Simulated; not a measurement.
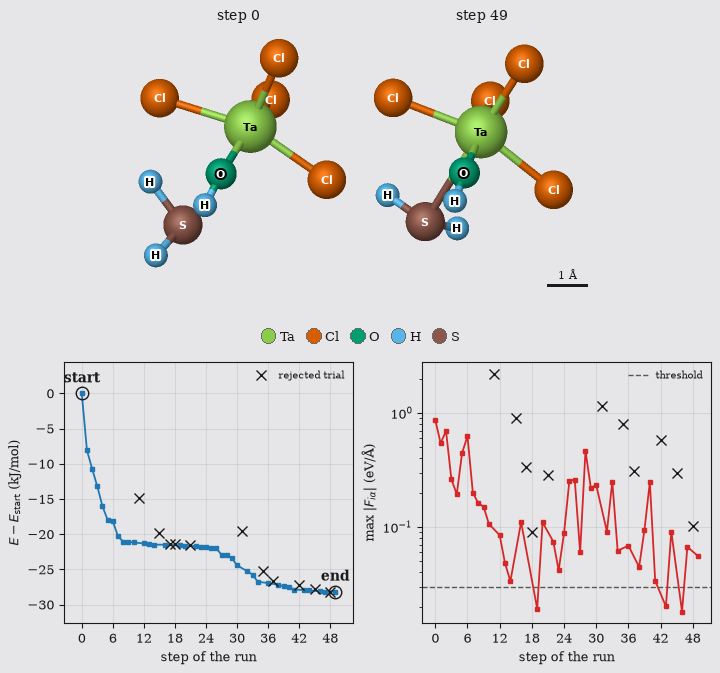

First and last geometry of a relaxation of TaH3SOCl4, with the history of the run. Style: ball-and-stick. Shown from a free direction.

The run was meant to prepare an end point of a later path (reaction) calculation, from a guessed geometry; whether the relaxed structure still is that end point isn't judged here.

Level of theory: RHF/def2-SVP. (no spin polarisation; force threshold 0.03 eV/Å; at most 50 steps)

### Did the run converge, and what did it change?

The relaxation stopped without meeting its thresholds, so the last structure isn't shown to be converged. It used up its limit of 50 steps. The energy falls by 28.2 kJ/mol in 38 accepted moves (49 points after the start). Largest force component: 0.87 eV/Å at the start, 0.055 eV/Å at the end. The line search rejected the trial steps at points 11, 15, 17, 18, 21, 31, 35, 37 and more of the run, counted from 0. The forces were under the threshold at step 19 (counted from 0), but the run went on from there. The largest move after the best rigid fit is that of an H atom, 2.04 Å. By element the largest moves are H 2.04 Å, S 0.76 Å, Cl 0.60 Å, Ta 0.34 Å, O 0.25 Å. Among the contacts that change: S–Ta 3.696 → 2.993 Å, Cl–Ta 2.446 → 2.372 Å, H–S 1.371 → 1.336 Å, Cl–Ta 2.346 → 2.381 Å. New bonds form, among them: S–Ta (3.70 → 2.99 Å). Bond angles that change, for instance: Cl–Ta–O 151.7° → 163.0°, Cl–Ta–Cl 104.3° → 97.9°, Ta–O–H 159.0° → 164.8°.

| step | E − E(0), kJ/mol | largest force component, eV/Å | note |
| --- | --- | --- | --- |
| 0 | 0.00 | 0.8679 |  |
| 1 | -8.08 | 0.5429 |  |
| 2 | -10.69 | 0.6963 |  |
| 3 | -13.20 | 0.2625 |  |
| 4 | -16.02 | 0.1937 |  |
| 5 | -17.98 | 0.4469 |  |
| 6 | -18.16 | 0.6273 |  |
| 7 | -20.29 | 0.2005 |  |
| 8 | -21.02 | 0.1619 |  |
| 9 | -21.05 | 0.1508 |  |
| 10 | -21.16 | 0.1062 |  |
| 12 | -21.30 | 0.0848 |  |
| 14 | -21.47 | 0.0335 |  |
| 16 | -21.48 | 0.1104 |  |
| 18 | -21.41 | 0.0909 | rejected |
| 20 | -21.60 | 0.1098 |  |
| 22 | -21.69 | 0.0744 |  |
| 24 | -21.87 | 0.0883 |  |
| 26 | -21.99 | 0.2601 |  |
| 28 | -22.97 | 0.4664 |  |
| 31 | -19.49 | 1.1430 | rejected |
| 33 | -25.74 | 0.2501 |  |
| 35 | -25.25 | 0.7941 | rejected |
| 37 | -26.68 | 0.3119 | rejected |
| 39 | -27.38 | 0.0945 |  |
| 41 | -27.86 | 0.0337 |  |
| 43 | -27.90 | 0.0201 |  |
| 45 | -27.75 | 0.3000 | rejected |
| 47 | -28.13 | 0.0670 |  |
| 49 | -28.16 | 0.0554 |  |

Limits of the set-up: the start holds two separate molecules, 2.6 Å apart at their closest, whose relative position is a soft coordinate and is computed without a dispersion correction; Hartree-Fock leaves out electron correlation.
